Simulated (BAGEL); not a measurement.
# One shape, several levels: AlSiH5O2 (SMILES O[SiH2][O][AlH2])

We compute a comparison of 3 runs (HF/STO-3G, HF/6-31G*, HF/cc-pVDZ) of AlSiH5O2. 

The calculation is run with BAGEL 1.2.2.

2 further runs of the same task are left out: 1 that didn't finish, 1 set aside as unsound or not needed.

## (1) The system as given

AlSiH5O2 has 9 atoms, charge 0, and is taken as a singlet. SMILES: `O[SiH2][O][AlH2]`. The Si2–H7 distance was set to 1.710 Å, away from the relaxed value.

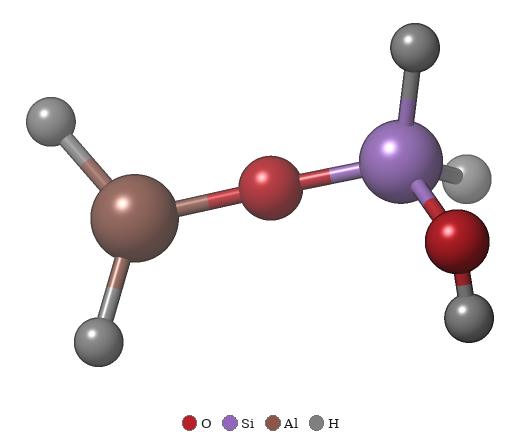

Viewed from a chosen angle; oxygen red, silicon purple, aluminium brown, hydrogen grey.

## (2) A single-point energy at HF/STO-3G (density fitting with qzvpp-jkfit) (run 1)

File input.json:

```json
{ "bagel" : [

{
  "title" : "molecule",
  "basis" : "sto-3g",
  "df_basis" : "qzvpp-jkfit",
  "angstrom" : true,
  "geometry" : [
    { "atom" : "O", "xyz" : [      -0.718541,       1.774160,      -1.100331 ] },
    { "atom" : "Si", "xyz" : [       0.249559,       1.141460,       0.064769 ] },
    { "atom" : "O", "xyz" : [       0.327359,      -0.474140,      -0.004431 ] },
    { "atom" : "Al", "xyz" : [       0.402259,      -2.135740,      -0.262731 ] },
    { "atom" : "H", "xyz" : [      -1.664241,       1.650560,      -1.013031 ] },
    { "atom" : "H", "xyz" : [       1.582659,       1.727560,      -0.197131 ] },
    { "atom" : "H", "xyz" : [      -0.337300,       1.564900,       1.614200 ] },
    { "atom" : "H", "xyz" : [      -0.882941,      -2.850940,      -0.838931 ] },
    { "atom" : "H", "xyz" : [       1.742159,      -2.885840,       0.103269 ] }
  ]
},

{ "title" : "hf" },

{ "title" : "print", "file" : "orbitals.molden", "orbitals" : true }

]}
```

The run is started by

```bash
$ BAGEL_NUM_THREADS=1 BAGEL input.json > input.out
```

Standard output:

```text
* using 1 threads per process

  ===============================================================
  ===============================================================

  *** Geometry ***

  { "atom" : "O", "xyz" : [     -1.357846,      3.352677,     -2.079324 ] },
  { "atom" : "Si", "xyz" : [      0.471598,      2.157047,      0.122396 ] },
  { "atom" : "O", "xyz" : [      0.618619,     -0.895995,     -0.008373 ] },
  { "atom" : "Al", "xyz" : [      0.760159,     -4.035964,     -0.496490 ] },
  { "atom" : "H", "xyz" : [     -3.144960,      3.119106,     -1.914351 ] },
  { "atom" : "H", "xyz" : [      2.990792,      3.264615,     -0.372524 ] },
  { "atom" : "H", "xyz" : [     -0.637405,      2.957232,      3.050396 ] },
  { "atom" : "H", "xyz" : [     -1.668517,     -5.387496,     -1.585350 ] },
  { "atom" : "H", "xyz" : [      3.292203,     -5.453447,      0.195150 ] },

  Number of auxiliary basis functions:      500

  Since a DF basis is specified, we compute 2- and 3-index integrals:
    o Being stored without compression. Storage requirement is 0.004 GB

  Number of basis functions:       33
  Number of electrons      :       48

    * METHOD: MOLECULE                             0.19

  *** RHF ***

  === Nuclear Repulsion ===
   208.4452621200

      * DIIS with orbital gradients will be used.

  === RHF iteration (sto-3g) ===
      0       -675.12595305          0.01708172           0.02
      1       -675.22927449          0.00497859           0.02
      2       -675.23800329          0.00102672           0.02
      3       -675.23851853          0.00024269           0.02
      4       -675.23854826          0.00003608           0.02
      5       -675.23854924          0.00000912           0.02
      6       -675.23854930          0.00000127           0.02
      7       -675.23854930          0.00000030           0.02
      8       -675.23854930          0.00000007           0.02
      9       -675.23854930          0.00000002           0.02
     10       -675.23854930          0.00000001           0.02
    * SCF iteration converged.

    * Permanent dipole moment:
           (    0.207615,     0.429363,    -0.190642) a.u.

    * METHOD: HF                                   0.35

    * METHOD: PRINT                                0.00

  ===============================================================
```

Wall time 0.66 s (1 thread of Arm Neoverse V1, shared host); peak memory 0.082 GiB.

## (3) A single-point energy at HF/6-31G(d) (density fitting with qzvpp-jkfit, spherical functions) (run 2)

File input.json:

```json
{ "bagel" : [

{
  "title" : "molecule",
  "basis" : "6-31gs.json",
  "df_basis" : "qzvpp-jkfit",
  "angstrom" : true,
  "geometry" : [
    { "atom" : "O", "xyz" : [   -0.718541,    1.774160,   -1.100331 ] },
    { "atom" : "Si", "xyz" : [    0.249559,    1.141460,    0.064769 ] },
    { "atom" : "O", "xyz" : [    0.327359,   -0.474140,   -0.004431 ] },
    { "atom" : "Al", "xyz" : [    0.402259,   -2.135740,   -0.262731 ] },
    { "atom" : "H", "xyz" : [   -1.664241,    1.650560,   -1.013031 ] },
    { "atom" : "H", "xyz" : [    1.582659,    1.727560,   -0.197131 ] },
    { "atom" : "H", "xyz" : [   -0.337300,    1.564900,    1.614200 ] },
    { "atom" : "H", "xyz" : [   -0.882941,   -2.850940,   -0.838931 ] },
    { "atom" : "H", "xyz" : [    1.742159,   -2.885840,    0.103269 ] }
  ]
},
{
  "title" : "hf"
},
{
  "title" : "print",
  "file" : "orbitals.molden",
  "orbitals" : true
}

]}
```

The basis set 6-31G* is read from a file made from the Basis Set Exchange's data (not shown).

The run is started by

```bash
$ BAGEL_NUM_THREADS=1 BAGEL input.json > input.out
```

Standard output:

```text
* using 1 threads per process

  ===============================================================
  ===============================================================

  *** Geometry ***

  { "atom" : "O", "xyz" : [     -1.357846,      3.352677,     -2.079324 ] },
  { "atom" : "Si", "xyz" : [      0.471598,      2.157047,      0.122396 ] },
  { "atom" : "O", "xyz" : [      0.618619,     -0.895995,     -0.008373 ] },
  { "atom" : "Al", "xyz" : [      0.760159,     -4.035964,     -0.496490 ] },
  { "atom" : "H", "xyz" : [     -3.144960,      3.119106,     -1.914351 ] },
  { "atom" : "H", "xyz" : [      2.990792,      3.264615,     -0.372524 ] },
  { "atom" : "H", "xyz" : [     -0.637405,      2.957232,      3.050396 ] },
  { "atom" : "H", "xyz" : [     -1.668517,     -5.387496,     -1.585350 ] },
  { "atom" : "H", "xyz" : [      3.292203,     -5.453447,      0.195150 ] },

  Number of auxiliary basis functions:      500

  Since a DF basis is specified, we compute 2- and 3-index integrals:
    o Being stored without compression. Storage requirement is 0.022 GB

  Number of basis functions:       74
  Number of electrons      :       48

    * METHOD: MOLECULE                             0.26

  *** RHF ***

  === Nuclear Repulsion ===
   208.4452621200

      * DIIS with orbital gradients will be used.

  === RHF iteration (6-31gs.json) ===
      0       -683.25239947          0.02751933           0.06
      1       -683.43015014          0.01948033           0.06
      2       -683.56884829          0.00147587           0.06
      3       -683.57018245          0.00063546           0.06
      4       -683.57034767          0.00010286           0.06
      5       -683.57035398          0.00001883           0.06
      6       -683.57035425          0.00000558           0.06
      7       -683.57035428          0.00000146           0.06
      8       -683.57035428          0.00000042           0.06
      9       -683.57035428          0.00000017           0.06
     10       -683.57035428          0.00000005           0.06
     11       -683.57035428          0.00000002           0.06
     12       -683.57035428          0.00000001           0.06
    * SCF iteration converged.

    * Permanent dipole moment:
           (    0.390644,     0.492438,    -0.049054) a.u.

    * METHOD: HF                                   0.94

    * METHOD: PRINT                                0.01

  ===============================================================
```

Wall time 1.4 s (1 thread of Arm Neoverse V1, shared host); peak memory 0.11 GiB.

## (4) The energy at HF/cc-pVDZ (density fitting with qzvpp-jkfit) (run 3)

File calc.json:

```json
{ "bagel": [

{
  "title": "molecule",
  "basis": "cc-pvdz.json",
  "df_basis": "qzvpp-jkfit",
  "angstrom": true,
  "geometry": [
    { "atom": "O", "xyz": [   -0.718541,    1.774160,   -1.100331 ] },
    { "atom": "Si", "xyz": [    0.249559,    1.141460,    0.064769 ] },
    { "atom": "O", "xyz": [    0.327359,   -0.474140,   -0.004431 ] },
    { "atom": "Al", "xyz": [    0.402259,   -2.135740,   -0.262731 ] },
    { "atom": "H", "xyz": [   -1.664241,    1.650560,   -1.013031 ] },
    { "atom": "H", "xyz": [    1.582659,    1.727560,   -0.197131 ] },
    { "atom": "H", "xyz": [   -0.337300,    1.564900,    1.614200 ] },
    { "atom": "H", "xyz": [   -0.882941,   -2.850940,   -0.838931 ] },
    { "atom": "H", "xyz": [    1.742159,   -2.885840,    0.103269 ] }
  ]
},
{ "title": "hf" },
{ "title": "print", "file": "orbitals.molden", "orbitals": true }

]}
```

The basis set cc-pVDZ is read from a file made from the Basis Set Exchange's data (not shown).

The run is started by

```bash
$ BAGEL_NUM_THREADS=1 BAGEL calc.json > calc.out
```

Standard output:

```text
* using 1 threads per process

  ===============================================================
  ===============================================================

  *** Geometry ***

  { "atom" : "O", "xyz" : [     -1.357846,      3.352677,     -2.079324 ] },
  { "atom" : "Si", "xyz" : [      0.471598,      2.157047,      0.122396 ] },
  { "atom" : "O", "xyz" : [      0.618619,     -0.895995,     -0.008373 ] },
  { "atom" : "Al", "xyz" : [      0.760159,     -4.035964,     -0.496490 ] },
  { "atom" : "H", "xyz" : [     -3.144960,      3.119106,     -1.914351 ] },
  { "atom" : "H", "xyz" : [      2.990792,      3.264615,     -0.372524 ] },
  { "atom" : "H", "xyz" : [     -0.637405,      2.957232,      3.050396 ] },
  { "atom" : "H", "xyz" : [     -1.668517,     -5.387496,     -1.585350 ] },
  { "atom" : "H", "xyz" : [      3.292203,     -5.453447,      0.195150 ] },

  Number of auxiliary basis functions:      500

  Since a DF basis is specified, we compute 2- and 3-index integrals:
    o Being stored without compression. Storage requirement is 0.032 GB

  Number of basis functions:       89
  Number of electrons      :       48

    * METHOD: MOLECULE                             0.26

  *** RHF ***

  === Nuclear Repulsion ===
   208.4452621200

      * DIIS with orbital gradients will be used.

  === RHF iteration (cc-pvdz.json) ===
      0       -683.25620170          0.01875165           0.07
      1       -683.44811833          0.01452262           0.07
      2       -683.60458051          0.00128957           0.07
      3       -683.60616168          0.00054574           0.07
      4       -683.60640475          0.00011162           0.07
      5       -683.60641634          0.00002282           0.08
      6       -683.60641689          0.00000690           0.08
      7       -683.60641697          0.00000191           0.07
      8       -683.60641698          0.00000060           0.07
      9       -683.60641698          0.00000023           0.07
     10       -683.60641698          0.00000007           0.08
     11       -683.60641698          0.00000003           0.07
     12       -683.60641698          0.00000001           0.07
    * SCF iteration converged.

    * Permanent dipole moment:
           (    0.367663,     0.459851,    -0.035831) a.u.

    * METHOD: HF                                   1.14

    * METHOD: PRINT                                0.02

  ===============================================================
```

Run time: 1.6 s. Hardware: 1 thread of Arm Neoverse V1, shared host; peak memory 0.13 GiB.

## (5) Overview of the runs

```tsv
run	level	energy (Eh)	dipole moment (D)	HOMO energy (eV)	LUMO energy (eV)	wall time
1	HF/STO-3G (density fitting with qzvpp-jkfit)	-675.238549	1.31	-7.76	9.36	0.66 s
2	HF/6-31G* (density fitting with qzvpp-jkfit, spherical functions)	-683.570354	1.60	-11.46	1.49	1.4 s
3	HF/cc-pVDZ (density fitting with qzvpp-jkfit)	-683.606417	1.50	-11.43	1.48	1.6 s
```

## (6) Results

| quantity | value |
| --- | --- |
| run 3: total energy | -683.60642 Eh |
| run 3: dipole moment | 1.50 D |
| run 3: HOMO energy | -11.43 eV |
| run 3: LUMO energy | 1.48 eV |
| run 3: HOMO–LUMO gap | 12.91 eV |

What this shows: The dipole moment (its size) runs from 1.31 D (HF/STO-3G) to 1.60 D (HF/6-31G*). The HOMO–LUMO gap runs from 12.91 eV (HF/cc-pVDZ) to 17.12 eV (HF/STO-3G). In run 1 the basis is minimal, so the values are rough. All runs together took 3.6 s, the longest 1.6 s.
